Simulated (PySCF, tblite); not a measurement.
# C₇H₁₄GeO: geometry, infrared bands, NMR shifts, electronic excitations and core binding energies, part 2 of 3

tblite 0.8.0 and PySCF 2.14.0. Atoms count from 0. Earlier steps stand in the parts before.

### Step 5. Shielding tensors: PBE0/pcSseg-1

Job settings and geometry (Å):

```
{"job": {"kind": "nmr", "xc": "PBE0", "basis": "pcSseg-1"}, "charge": 0, "multiplicity": 1}
C     -2.918805    -0.707430     0.788809
C     -2.013642    -0.388269    -0.389418
C     -0.754451     0.383408     0.003189
C      0.103331     0.773848    -1.169989
C      1.428800     0.576876    -1.169846
C      2.112706    -0.026936     0.020295
O      2.967494    -1.056378    -0.401234
C      3.757494    -1.572522     0.619964
Ge     0.548533    -0.585837     1.137932
H     -3.245804     0.211720     1.301127
H     -2.402210    -1.333891     1.534884
H     -3.820441    -1.251776     0.470221
H     -1.721747    -1.321782    -0.901228
H     -2.576837     0.200090    -1.137307
H     -1.059951     1.295607     0.550650
H     -0.386655     1.225088    -2.042196
H      2.051868     0.846829    -2.029584
H      2.700519     0.752643     0.553280
H      3.146453    -2.014800     1.434299
H      4.391184    -2.363057     0.194310
H      4.410304    -0.799351     1.073693
H      0.579266    -0.122128     2.608753
H      0.334393    -2.111624     1.075561
```

With the program's defaults for keys left out, this is: GIAO PBE0/pcSseg-1 NMR shielding, non-relativistic, gas phase.

Standard output:

```text
coarse grid: 83464 points
cycle   1  E = -2426.2979939911  dE =  3.211e-01  |g| = 1.025e+00  |ddm| = 4.318e+00
cycle   2  E = -2426.1975032935  dE =  1.005e-01  |g| = 1.219e+00  |ddm| = 1.560e+00
cycle   3  E = -2426.4095564205  dE = -2.121e-01  |g| = 1.911e-01  |ddm| = 1.104e+00
cycle   4  E = -2426.4155912105  dE = -6.035e-03  |g| = 6.555e-02  |ddm| = 1.755e-01
cycle   5  E = -2426.4161964656  dE = -6.053e-04  |g| = 1.205e-02  |ddm| = 5.380e-02
cycle   6  E = -2426.4162230375  dE = -2.657e-05  |g| = 6.387e-03  |ddm| = 1.759e-02
cycle   7  E = -2426.4162330032  dE = -9.966e-06  |g| = 1.344e-03  |ddm| = 6.463e-03
final grid: 177912 points
cycle   8  E = -2426.4162141076  dE =  6.099e-07  |g| = 2.167e-03  |ddm| = 4.119e-03
cycle   9  E = -2426.4162115575  dE =  2.550e-06  |g| = 3.861e-03  |ddm| = 5.226e-03
cycle  10  E = -2426.4162152586  dE = -3.701e-06  |g| = 3.054e-04  |ddm| = 3.399e-03
cycle  11  E = -2426.4162152814  dE = -2.286e-08  |g| = 5.015e-05  |ddm| = 3.360e-04
cycle  12  E = -2426.4162152818  dE = -4.065e-10  |g| = 4.944e-06  |ddm| = 5.143e-05
converged SCF energy = -2426.4162152818

GIAO shielding tensors (ppm)
atom      isotropic    diamagn.    paramagn.     s11        s22        s33       span
  0 C      167.610     245.909     -78.300    156.680    161.301    184.847     28.167
  1 C      153.811     246.366     -92.555    142.122    149.540    169.771     27.649
  2 C      147.295     251.249    -103.955    127.852    140.470    173.563     45.711
  3 C       38.997     255.016    -216.020    -65.632     51.752    130.869    196.501
  4 C       42.104     253.650    -211.546    -62.365     59.332    129.345    191.710
  5 C      103.065     255.767    -152.701     65.341     93.678    150.177     84.836
  6 O      298.668     397.778     -99.110    271.956    287.348    336.700     64.744
  7 C      124.882     242.644    -117.762     95.810     98.070    180.765     84.955
  8 Ge    1443.143    2757.498   -1314.355   1337.996   1447.807   1543.627    205.631
  9 H       30.392      28.804       1.589     26.540     28.007     36.630     10.090
 10 H       30.425      29.848       0.577     25.062     31.565     34.648      9.586
 11 H       30.062      26.600       3.461     25.388     26.786     38.012     12.624
 12 H       30.125      31.560      -1.435     26.126     29.640     34.611      8.485
 13 H       29.479      30.655      -1.175     24.132     28.484     35.822     11.691
 14 H       29.372      33.335      -3.963     25.654     27.411     35.051      9.396
 15 H       25.331      32.043      -6.712     22.415     26.185     27.393      4.978
 16 H       25.055      31.214      -6.159     22.347     26.007     26.812      4.465
 17 H       27.121      33.404      -6.283     23.128     26.971     31.263      8.134
 18 H       28.344      29.216      -0.872     23.971     27.895     33.165      9.194
 19 H       27.640      26.365       1.275     23.515     24.894     34.512     10.998
 20 H       28.266      27.089       1.177     24.354     25.771     34.673     10.319
 21 H       26.647      30.551      -3.905     19.827     22.332     37.781     17.954
 22 H       27.301      30.648      -3.346     20.313     24.442     37.150     16.837
```

It took 92 s on 1 thread of Arm Neoverse N1, shared host; peak memory 1.4 GiB.

The references, computed at this level on geometries of the same kind, shield at (ppm): 1H TMS 31.27, 13C TMS 184.4, 17O H2O 334.6, 73Ge GeMe4 1330. Their shielding less the atom's gives the shift. The references are single molecules in the gas phase, so shifts against H2O, NH3, PH3, H3PO4 or CFCl3 are not on the usual liquid scales and can be off by tens of ppm. Atoms listed in one row are averaged.

```csv
atoms,environment,σ (ppm),δ (ppm)
C3,alkene CH,39.0,145.4
C4,alkene CH,42.1,142.3
C5,allylic sp3 CH bonded to Ge and O,103.1,81.3
C7,methyl carbon bonded to O,124.9,59.5
C2,allylic sp3 CH bonded to Ge,147.3,37.1
C1,sp3 CH2,153.8,30.6
C0,methyl carbon,167.6,16.8
H16,hydrogen on an alkene CH,25.06,6.21
H15,hydrogen on an alkene CH,25.33,5.94
H21,"hydrogen on a germanium bonded to 2 C, in a 5-membered ring",26.65,4.62
H17,hydrogen on an allylic sp3 CH bonded to Ge and O,27.12,4.15
H22,"hydrogen on a germanium bonded to 2 C, in a 5-membered ring",27.30,3.97
"H18, H19, H20",hydrogen on a methyl carbon bonded to O,28.08,3.18
H14,hydrogen on an allylic sp3 CH bonded to Ge,29.37,1.90
H13,hydrogen on an sp3 CH2,29.48,1.79
H12,hydrogen on an sp3 CH2,30.13,1.14
"H9, H10, H11",hydrogen on a methyl carbon,30.29,0.97
O6,ether oxygen,298.7,35.9
Ge8,"germanium bonded to 2 C, 2 H, in a 5-membered ring",1443,-113
```

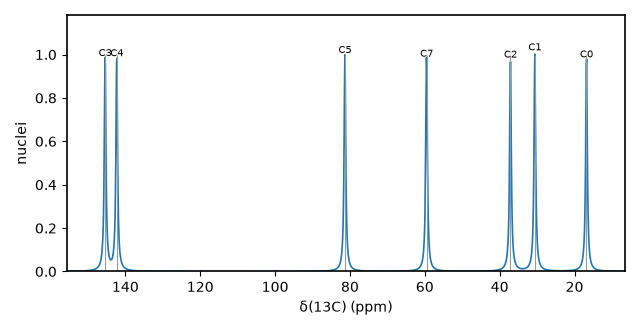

13C lines at the computed shifts, without couplings. Lines are broadened to a width of 0.51 ppm (Lorentzian).

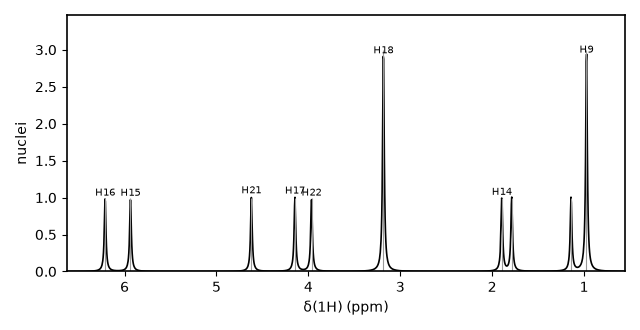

1H lines at the computed shifts, without couplings. Lines are broadened to a width of 0.02 ppm (Lorentzian).

Charges from the same density, by scheme (e):

```csv
atoms,Mulliken,IAO,Hirshfeld,ESP fit
C0,-0.27,-0.41,-0.11,-0.35
C1,-0.21,-0.24,-0.07,0.01
C2,-0.52,-0.33,-0.10,0.15
C3,-0.06,-0.15,-0.05,-0.33
C4,-0.07,-0.16,-0.06,-0.26
C5,-0.17,-0.13,-0.03,0.25
O6,-0.48,-0.37,-0.14,-0.33
C7,-0.03,-0.19,-0.04,-0.15
Ge8,0.45,0.55,0.31,0.12
```

IAO charges:

C0 -0.41; C1 -0.24; C2 -0.33; C3 -0.15; C4 -0.16; C5 -0.13; O6 -0.37; C7 -0.19; Ge8 0.55; H9 0.13; H10 0.13; H11 0.14; H12 0.13; H13 0.13; H14 0.14; H15 0.14; H16 0.15; H17 0.12; H18 0.11; H19 0.16; H20 0.11; H21 -0.09; H22 -0.08

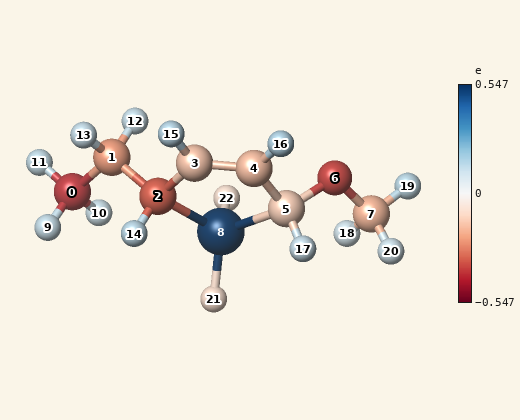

IAO charges, as colours on the atoms.

Mayer bond orders: C0–C1 1.06, C1–C2 0.98, C2–C3 0.97, C3–C4 1.92, C4–C5 0.98, C5–O6 0.87, O6–C7 0.95, C5–Ge8 0.87, Ge8–C2 0.89.

Ring of atoms C2, C3, C4, C5, Ge8: NICS(0) -2.9, NICS(1) -3.7, NICS(1)zz -1.3 ppm (means of both faces).

### Step 6. Ultraviolet spectrum: B3LYP/def2-SVPD

The job, as its differences from that of step 5:

```diff
@@ -1,2 +1,2 @@
-{"job": {"kind": "nmr", "xc": "PBE0", "basis": "pcSseg-1"}, "charge": 0, "multiplicity": 1}
+{"job": {"kind": "uv", "xc": "B3LYP", "basis": "def2-SVPD", "ip": true}, "charge": 0, "multiplicity": 1}
 C     -2.918805    -0.707430     0.788809
```

Level: TDDFT B3LYP/def2-SVPD, vertical, gas phase, core orbitals frozen in the response.

Standard output:

```text
coarse grid: 83464 points
cycle   1  E = -2426.7941550197  dE =  2.706e-01  |g| = 7.683e-01  |ddm| = 8.656e+00
cycle   2  E = -2426.6327326765  dE =  1.614e-01  |g| = 1.181e+00  |ddm| = 2.740e+00
cycle   3  E = -2426.9044735561  dE = -2.717e-01  |g| = 1.610e-01  |ddm| = 1.734e+00
cycle   4  E = -2426.9089447117  dE = -4.471e-03  |g| = 4.922e-02  |ddm| = 3.014e-01
cycle   5  E = -2426.9093553899  dE = -4.107e-04  |g| = 1.740e-02  |ddm| = 1.243e-01
cycle   6  E = -2426.9094278414  dE = -7.245e-05  |g| = 7.130e-03  |ddm| = 4.662e-02
cycle   7  E = -2426.9094404907  dE = -1.265e-05  |g| = 1.434e-03  |ddm| = 1.511e-02
cycle   8  E = -2426.9094410061  dE = -5.154e-07  |g| = 2.686e-04  |ddm| = 2.795e-03
final grid: 177912 points
cycle   9  E = -2426.9093839875  dE = -2.274e-07  |g| = 4.288e-04  |ddm| = 2.189e-02
cycle  10  E = -2426.9093839199  dE =  6.770e-08  |g| = 6.867e-04  |ddm| = 2.174e-03
cycle  11  E = -2426.9093840323  dE = -1.124e-07  |g| = 8.016e-05  |ddm| = 1.207e-03
cycle  12  E = -2426.9093840339  dE = -1.648e-09  |g| = 1.905e-05  |ddm| = 1.974e-04
cycle  13  E = -2426.9093840340  dE = -8.185e-11  |g| = 8.724e-06  |ddm| = 5.262e-05
converged SCF energy = -2426.9093840340

Static polarisability (au): isotropic 120.228, principal 96.040 118.308 146.336

Singlet excitations
state   eV       nm        f      main configurations
  1   5.5579    223.1   0.01183   H->L 0.94
  2   6.0098    206.3   0.00773   H->L+2 0.57, H->L+1 0.41
  3   6.1487    201.6   0.03682   H->L+1 0.53, H->L+2 0.36
  4   6.4545    192.1   0.00089   H->L+3 0.62, H-1->L 0.24
  5   6.6195    187.3   0.05771   H-1->L+1 0.51, H->L+3 0.15, H-1->L 0.09
  6   6.6369    186.8   0.06966   H-1->L+1 0.29, H-2->L 0.28, H-1->L 0.17
  7   6.7108    184.8   0.02063   H-1->L+2 0.90
  8   6.7318    184.2   0.00932   H->L+4 0.77
  9   7.0225    176.6   0.09256   H-2->L 0.48, H-1->L 0.21, H->L+5 0.10
 10   7.0532    175.8   0.01788   H->L+5 0.72

Triplet excitations (Tamm-Dancoff, eV): 4.3385 5.4707 5.7435 5.9489
Vertical ionisation energy (delta-SCF) = 8.4847 eV
```

Wall time 11 min (1 thread of Arm Neoverse N1, shared host); peak memory 1.4 GiB.

Frontier orbitals and where they lie:

```csv
orbital,eV,atoms
HOMO−3,-8.64,"O6 37 %, C5 15 %, C7 8 %"
HOMO−2,-7.95,"C2 24 %, Ge8 17 %, C3 10 %"
HOMO−1,-7.17,"C4 28 %, C3 25 %, C2 12 %"
HOMO,-6.58,"O6 35 %, C5 17 %, Ge8 12 %"
LUMO,-0.07,"C3 32 %, C4 29 %, C5 6 %"
LUMO+1,0.28,"Ge8 28 %, H21 11 %, H22 7 %"
LUMO+2,0.32,"Ge8 20 %, C7 12 %, H21 8 %"
```

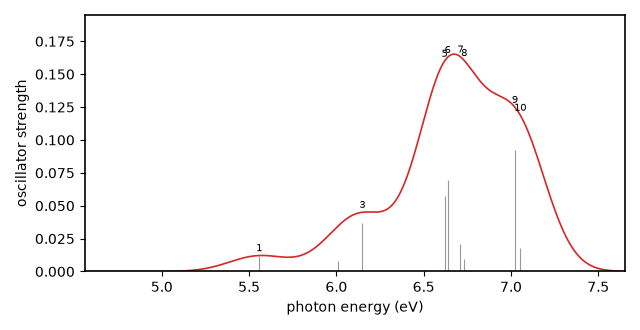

Absorption spectrum from the 10 singlet states computed; above the last one it falls off for lack of states. Lines are broadened to a width of 0.40 eV (Gaussian).

Further results of this job:

```csv
property,computed
dipole moment (D),1.03
polarisability (Å³),17.82
HOMO–LUMO gap (eV),6.51
−ε(HOMO) (eV),6.58
```

### Step 7. Shielding tensors: KT2/pcSseg-1

The job, as its differences from that of step 6:

```diff
@@ -1,2 +1,2 @@
-{"job": {"kind": "uv", "xc": "B3LYP", "basis": "def2-SVPD", "ip": true}, "charge": 0, "multiplicity": 1}
+{"job": {"kind": "nmr", "xc": "KT2", "basis": "pcSseg-1", "pop": false}, "charge": 0, "multiplicity": 1}
 C     -2.918805    -0.707430     0.788809
```

Level: GIAO KT2/pcSseg-1 NMR shielding, non-relativistic, gas phase.

Standard output:

```text
coarse grid: 83464 points
cycle   1  E = -2441.4246681684  dE =  1.827e-01  |g| = 9.737e-01  |ddm| = 4.347e+00
cycle   2  E = -2440.9010659114  dE =  5.236e-01  |g| = 1.794e+00  |ddm| = 3.010e+00
cycle   3  E = -2441.5725823706  dE = -6.715e-01  |g| = 3.196e-01  |ddm| = 2.574e+00
cycle   4  E = -2441.5907030261  dE = -1.812e-02  |g| = 1.304e-01  |ddm| = 3.982e-01
cycle   5  E = -2441.5932822009  dE = -2.579e-03  |g| = 6.744e-02  |ddm| = 1.785e-01
cycle   6  E = -2441.5944606335  dE = -1.178e-03  |g| = 2.383e-02  |ddm| = 8.840e-02
cycle   7  E = -2441.5946134402  dE = -1.528e-04  |g| = 5.057e-03  |ddm| = 2.653e-02
cycle   8  E = -2441.5946193980  dE = -5.958e-06  |g| = 1.579e-03  |ddm| = 5.876e-03
final grid: 177912 points
cycle   9  E = -2441.5945810707  dE =  1.240e-06  |g| = 2.780e-03  |ddm| = 4.968e-03
cycle  10  E = -2441.5945753662  dE =  5.704e-06  |g| = 5.415e-03  |ddm| = 7.663e-03
cycle  11  E = -2441.5945828232  dE = -7.457e-06  |g| = 8.635e-04  |ddm| = 5.496e-03
cycle  12  E = -2441.5945830298  dE = -2.066e-07  |g| = 8.950e-05  |ddm| = 9.298e-04
cycle  13  E = -2441.5945830324  dE = -2.637e-09  |g| = 1.982e-05  |ddm| = 1.399e-04
cycle  14  E = -2441.5945830325  dE = -8.413e-11  |g| = 3.312e-06  |ddm| = 1.989e-05
converged SCF energy = -2441.5945830325

GIAO shielding tensors (ppm)
atom      isotropic    diamagn.    paramagn.     s11        s22        s33       span
  0 C      165.793     246.915     -81.121    154.662    158.921    183.797     29.136
  1 C      150.258     248.077     -97.819    138.257    145.440    167.077     28.820
  2 C      142.413     252.731    -110.318    121.118    136.919    169.203     48.085
  3 C       47.713     255.399    -207.686    -42.530     57.420    128.250    170.780
  4 C       50.599     253.849    -203.250    -39.573     64.343    127.026    166.599
  5 C       98.723     257.295    -158.572     59.500     89.988    146.682     87.182
  6 O      279.188     398.595    -119.407    253.760    260.344    323.462     69.702
  7 C      122.668     244.051    -121.383     92.383     95.509    180.113     87.730
  8 Ge    1463.775    2762.708   -1298.934   1365.670   1468.609   1557.045    191.375
  9 H       30.290      28.987       1.303     26.665     27.913     36.290      9.625
 10 H       30.267      30.339      -0.072     25.138     31.405     34.259      9.120
 11 H       29.921      26.320       3.601     25.446     26.777     37.541     12.095
 12 H       30.000      32.051      -2.050     26.251     29.572     34.179      7.928
 13 H       29.259      30.626      -1.368     24.188     28.325     35.264     11.076
 14 H       28.975      33.472      -4.497     25.585     26.995     34.345      8.760
 15 H       25.337      32.150      -6.813     22.524     26.187     27.299      4.775
 16 H       25.063      31.280      -6.217     22.465     25.935     26.789      4.324
 17 H       26.689      33.275      -6.586     22.864     26.410     30.793      7.929
 18 H       28.120      29.822      -1.703     24.046     27.491     32.821      8.775
 19 H       27.472      26.397       1.075     23.563     24.791     34.062     10.499
 20 H       28.057      27.038       1.019     24.032     25.813     34.327     10.295
 21 H       26.465      30.816      -4.351     19.736     22.181     37.478     17.742
 22 H       27.245      30.970      -3.726     20.321     24.449     36.964     16.643
```

Wall time 2 min (1 thread of Arm Neoverse N1, shared host); peak memory 1.2 GiB.

This run: δ C3 135.5, C4 132.6, C5 84.5, C7 60.6, H16 6.12, H15 5.84 ppm.

[end of part 2 of 3]
